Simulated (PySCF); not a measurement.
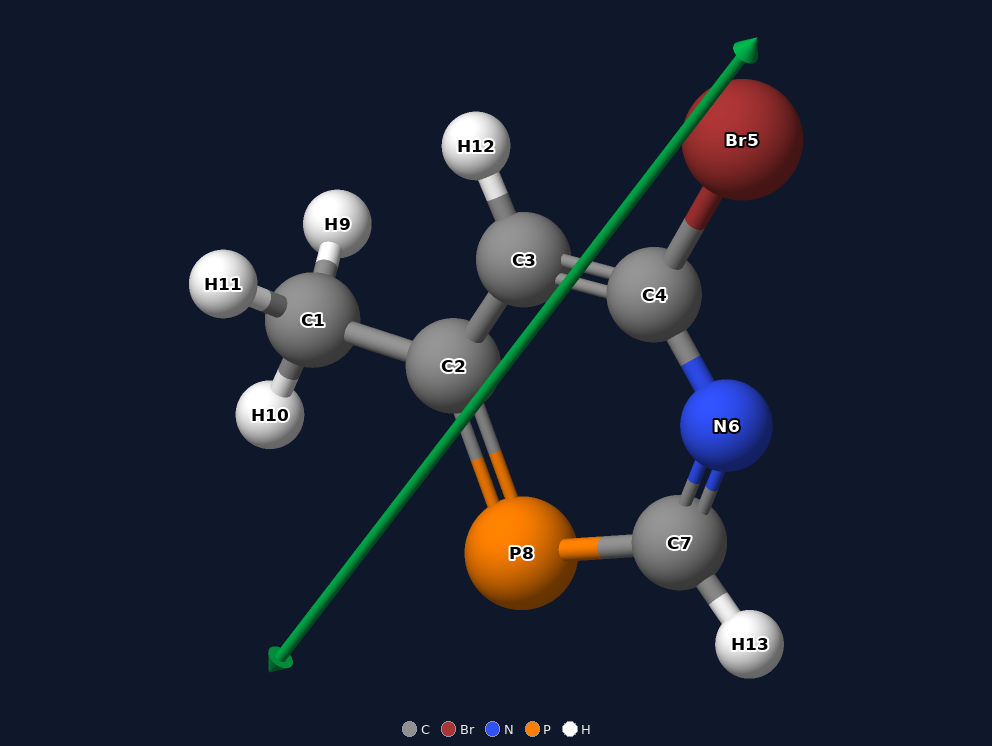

The double arrow shows the direction of the transition dipole to excited singlet state 4 (its length means nothing). Computed geometry: GFN2-xTB optimisation. No frequency run is at hand to confirm it as a minimum. Properties computed with TDDFT B3LYP/def2-SVPD, vertical, gas phase, core orbitals frozen in the response (PySCF 2.14.0).

Question. How is the transition polarised?

Answer. Nearly parallel to the C2–C3 bond.

Question. Where does the transition lie, and how strong is it?

Answer. 4.68 eV (265 nm), oscillator strength 0.21, mainly HOMO → LUMO (weight 0.82); transition dipole 3.44 D.

The geometry is semi-empirical. Around Br, P such bond lengths and angles can be off by a tenth of an ångström or more and by several degrees, and values that hang on the shape move with them.

Run time: the TDDFT B3LYP/def2-SVPD run behind this (13 atoms in its input) needed 1.8 min of wall time on one thread (processor not recorded).
